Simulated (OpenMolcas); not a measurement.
Multiconfigurational calculation for V²⁺ complex

System: V²⁺ with 6 ligands (F; octahedron, 1.986 Å), embedded in KMgF3 by model potentials and point charges, whose field is part of the energies.
Method: state-averaged SS-CASPT2, IPEA shift 0.25, imaginary shift 0.1 hartree, closed shells 3s 3p of the metal and the valence shells of the ligands correlated, active space 3 electrons in the shell 3d, basis ANO-RCC-VTZP on the metal and ANO-RCC-VDZP on the ligands, DKH2 scalar Hamiltonian, spin-orbit coupling by RASSI with atomic mean-field integrals (OpenMolcas).

**Input**
```
&GATEWAY
Basis set
V.ANO-RCC-VTZP.
V1 0.0 0.0 0.0 Angstrom
End of basis
Basis set
F.ANO-RCC-VDZP.
L1 1.986000 0.000000 0.000000 Angstrom
L2 0.000000 1.986000 0.000000 Angstrom
L3 0.000000 0.000000 1.986000 Angstrom
End of basis
Basis set
Mg.EMB-AIMP.Lopez-Moraza.7s4p.1s1p.ECP.KMgF3.
PseudoCharge
* 3 symmetry-unique lattice sites within 7.6 angstrom
End of basis
Basis set
K.EMB-AIMP.Lopez-Moraza.0s.0s.ECP.KMgF3.
PseudoCharge
* 16 symmetry-unique lattice sites within 7.6 angstrom
End of basis
Basis set
Mg.EMB-AIMP.Lopez-Moraza.0s.0s.ECP.KMgF3.
PseudoCharge
* 10 symmetry-unique lattice sites within 7.6 angstrom
End of basis
Basis set
F.EMB-AIMP.Lopez-Moraza.0s.0s.ECP.KMgF3.
PseudoCharge
* 39 symmetry-unique lattice sites within 7.6 angstrom
End of basis
Symmetry
XYZ
AngMom=0.0 0.0 0.0
AMFI
RICD
XField
1521 Angstrom 0
* Evjen-weighted lattice charges
&SEWARD
&RASSCF
FileOrb=start.orb
Symmetry=1
Spin=4
nActEl=3 0 0
Inactive=18 21
Ras2=5 0
CIRoot=10 10 1
SDav=10
CIMx=300
Iter=150 100
PrWF=0.3
OrbListing=Nothing
MaxOrb=0
LevShft=1.0
>>> COPY $Project.JobIph JOB001
&RASSCF
FileOrb=start.orb
Symmetry=1
Spin=2
nActEl=3 0 0
Inactive=18 21
Ras2=5 0
CIRoot=40 40 1
SDav=40
CIMx=300
Iter=150 100
PrWF=0.3
OrbListing=Nothing
MaxOrb=0
LevShft=1.0
>>> COPY $Project.JobIph JOB002
&RASSI
NrOfJobIphs=2 10 40
1 2 3 4 5 6 7 8 9 10
1 2 3 4 5 6 7 8 9 10 11 12 13 14 15 16 17 18 19 20 21 22 23 24 25 26 27
28 29 30 31 32 33 34 35 36 37 38 39 40
IphNames
JOB001
JOB002
EJob
SpinOrbit
DIPRint=1.0
SOCoupling=1000.0
Subsets=2
Property=9
'ANGMOM' 1 'ANGMOM' 2 'ANGMOM' 3 'MLTPL  1' 1 'MLTPL  1' 2 'MLTPL  1' 3
'AMFI' 1 'AMFI' 2 'AMFI' 3
SOProperty=3
'ANGMOM' 1 'ANGMOM' 2 'ANGMOM' 3
>>> COPY JOB001 $Project.JobIph
&CASPT2
Multistate=10 1 2 3 4 5 6 7 8 9 10
NoMult
Frozen=5 6
IPEA=0.25
Imaginary=0.1
MaxIter=60
WThr=0.0 0.3 0.05
PrWF=0.5
NoMix
>>> COPY JOB002 $Project.JobIph
&CASPT2
Multistate=40 1 2 3 4 5 6 7 8 9 10 11 12 13 14 15 16 17 18 19 20 21 22
23 24 25 26 27 28 29 30 31 32 33 34 35 36 37 38 39 40
NoMult
Frozen=5 6
IPEA=0.25
Imaginary=0.1
MaxIter=60
WThr=0.0 0.3 0.05
PrWF=0.5
NoMix
```

The file start.orb holds starting orbitals from an earlier step. A driver script formed the levels outside the program, from RASSI's spin-orbit matrix and the CASPT2 energies (for multi-state variants, the effective Hamiltonian), averaged over the components of each term or state. The log and the time are those of the CASPT2 step.

Command:
```bash
OMP_NUM_THREADS=1 MOLCAS_MEM=2457 MOLCAS_PROJECT=a pymolcas a.inp > a.log  # once for each step of the input, in one work folder
```

**Output (extracts)**
```
--- CASPT2 ---
Orbital specifications:
      -----------------------

      Symmetry species                           1   2
                                                ag  au
      Frozen orbitals                            5   6
      Inactive orbitals                         13  15
      Active orbitals                            5   0
      Secondary orbitals                        61  62
      Deleted orbitals                           0   0
      Number of basis functions                 84  83
Type of calculation                        SS-CASPT2
      Fock operator                              state-specific
      IPEA shift                                 0.25
      Real shift                                 0.00
      Imaginary shift                            0.10
      The input orbitals will be transformed to quasi-canonical
Reference energy:       -1547.6516006870
      E2 (Non-variational):      -1.6111507865
      Shift correction:          -0.0008463283
      E2 (Variational):          -1.6119971148
      Total energy:           -1549.2635978017
      Residual norm:              0.0000001685
      Reference weight:           0.74706
      Contributions to the CASPT2 correlation energy
      Active & Virtual Only:         -0.0217611248
      One Inactive Excited:          -0.1752519637
      Two Inactive Excited:          -1.4141376981
Reference energy:       -1547.5867246965
      E2 (Non-variational):      -1.6063076568
      Shift correction:          -0.0008346615
      E2 (Variational):          -1.6071423183
      Total energy:           -1549.1938670148
      Residual norm:              0.0000004145
      Reference weight:           0.74840
      Contributions to the CASPT2 correlation energy
      Active & Virtual Only:         -0.0205037614
      One Inactive Excited:          -0.1773924642
      Two Inactive Excited:          -1.4084114312
::    CASPT2 Root  1     Total energy:  -1549.26359780
::    CASPT2 Root  2     Total energy:  -1549.19386701
::    CASPT2 Root  3     Total energy:  -1549.19388819
::    CASPT2 Root  4     Total energy:  -1549.19377650
::    CASPT2 Root  5     Total energy:  -1549.16379140
::    CASPT2 Root  6     Total energy:  -1549.16369325
::    CASPT2 Root  7     Total energy:  -1549.16369363
::    CASPT2 Root  8     Total energy:  -1549.10964081
::    CASPT2 Root  9     Total energy:  -1549.10958509
::    CASPT2 Root 10     Total energy:  -1549.10958391
--- CASPT2 ---
Orbital specifications:
      -----------------------

      Symmetry species                           1   2
                                                ag  au
      Frozen orbitals                            5   6
      Inactive orbitals                         13  15
      Active orbitals                            5   0
      Secondary orbitals                        61  62
      Deleted orbitals                           0   0
      Number of basis functions                 84  83
Type of calculation                        SS-CASPT2
      Fock operator                              state-specific
      IPEA shift                                 0.25
      Real shift                                 0.00
      Imaginary shift                            0.10
      The input orbitals will be transformed to quasi-canonical
Reference energy:       -1547.5749135301
      E2 (Non-variational):      -1.6273857867
      Shift correction:          -0.0008782398
      E2 (Variational):          -1.6282640265
      Total energy:           -1549.2031775566
      Residual norm:              0.0000008879
      Reference weight:           0.74375
      Contributions to the CASPT2 correlation energy
      Active & Virtual Only:         -0.0299959718
      One Inactive Excited:          -0.1796239439
      Two Inactive Excited:          -1.4177658711
Reference energy:       -1547.5749135300
      E2 (Non-variational):      -1.6276831084
      Shift correction:          -0.0008784052
      E2 (Variational):          -1.6285615137
      Total energy:           -1549.2034750436
      Residual norm:              0.0000008930
      Reference weight:           0.74369
      Contributions to the CASPT2 correlation energy
      Active & Virtual Only:         -0.0299946345
      One Inactive Excited:          -0.1799222982
      Two Inactive Excited:          -1.4177661757
::    CASPT2 Root  1     Total energy:  -1549.20317756
::    CASPT2 Root  2     Total energy:  -1549.20347504
::    CASPT2 Root  3     Total energy:  -1549.20000703
::    CASPT2 Root  4     Total energy:  -1549.19987652
::    CASPT2 Root  5     Total energy:  -1549.19988732
::    CASPT2 Root  6     Total energy:  -1549.17491825
::    CASPT2 Root  7     Total energy:  -1549.17493241
::    CASPT2 Root  8     Total energy:  -1549.17493215
::    CASPT2 Root  9     Total energy:  -1549.14906639
::    CASPT2 Root 10     Total energy:  -1549.13026147
::    CASPT2 Root 11     Total energy:  -1549.13021803
::    CASPT2 Root 12     Total energy:  -1549.13026318
::    CASPT2 Root 13     Total energy:  -1549.13047226
::    CASPT2 Root 14     Total energy:  -1549.13007001
::    CASPT2 Root 15     Total energy:  -1549.12992327
::    CASPT2 Root 16     Total energy:  -1549.12751538
::    CASPT2 Root 17     Total energy:  -1549.12767096
::    CASPT2 Root 18     Total energy:  -1549.10644538
::    CASPT2 Root 19     Total energy:  -1549.10647915
::    CASPT2 Root 20     Total energy:  -1549.10647703
::    CASPT2 Root 21     Total energy:  -1549.08111278
::    CASPT2 Root 22     Total energy:  -1549.08110119
::    CASPT2 Root 23     Total energy:  -1549.08109103
::    CASPT2 Root 24     Total energy:  -1549.05657999
::    CASPT2 Root 25     Total energy:  -1549.05655441
::    CASPT2 Root 26     Total energy:  -1549.05662316
::    CASPT2 Root 27     Total energy:  -1549.07860967
::    CASPT2 Root 28     Total energy:  -1549.05171691
::    CASPT2 Root 29     Total energy:  -1549.05171617
::    CASPT2 Root 30     Total energy:  -1549.05168378
```

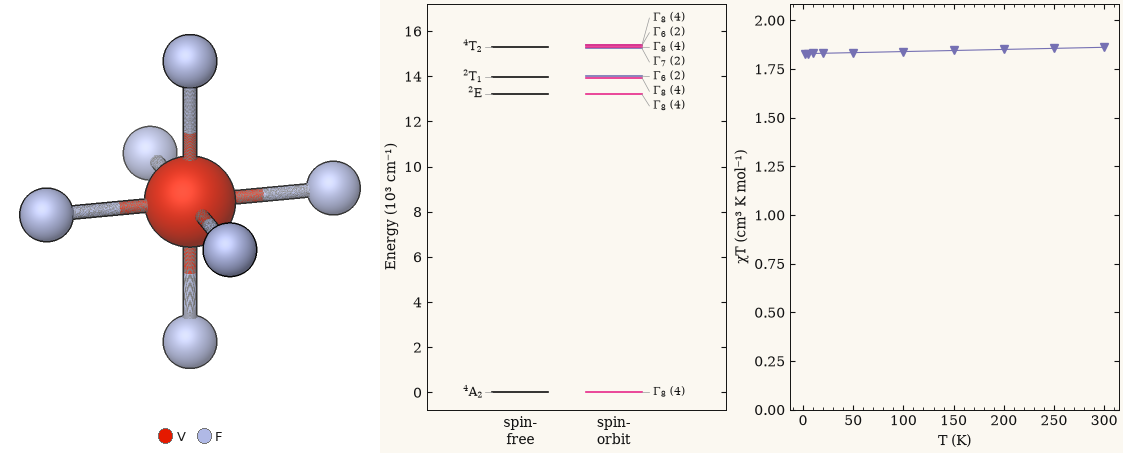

*V²⁺ (3d³) as a dopant in KMgF₃, a cluster with its 6 nearest F⁻ at 1.986 Å (octahedron) embedded in model potentials and point charges; the geometry was set, not optimised, and its levels and susceptibility. Labels give the representation in O, Td, D4 or D3 as the site allows (double group for half-integer spin) where it could be assigned and, in brackets, the degeneracy; spin-free states, where drawn, share the zero of the spin-orbit levels. Powder susceptibility by Van Vleck's formula.*

The ground level is Γ₈, 4-fold degenerate, 100 % from states of spin multiplicity 4. The next level lies at 13,200 cm⁻¹ (Γ₈). The lowest spin-free state is ⁴A₂, from the free-ion F term; of the same spin there follows at 15,300 cm⁻¹ (⁴T₂) above it. χT is 1.83 cm³ K mol⁻¹ at 2 K and 1.86 at 300 K, an effective moment of 3.86 μB.

**Summary**

- outcome: converged
- energy of the lowest spin-free term: −1549.26360 hartree
- energy of the lowest spin-orbit level: −1549.26363 hartree
- CASPT2 correlation energy: −1.6120 hartree
- largest spread among components of a term: 120.5 cm⁻¹
- lowest reference weight: 0.742
- hardware: 1 thread of Arm Neoverse V2, 24 GiB of memory available, shared host
- wall time: 3.8 min
- peak memory: 0.2 GiB

**Notes**

The components of ²T1, which symmetry makes degenerate, are split by 120 cm⁻¹ in CASPT2, and those of 1 more by over 50 cm⁻¹. This is an artefact; the levels of such states rest on averages and are uncertain by about as much. To bear in mind: the geometry is set by hand, with no relaxation.
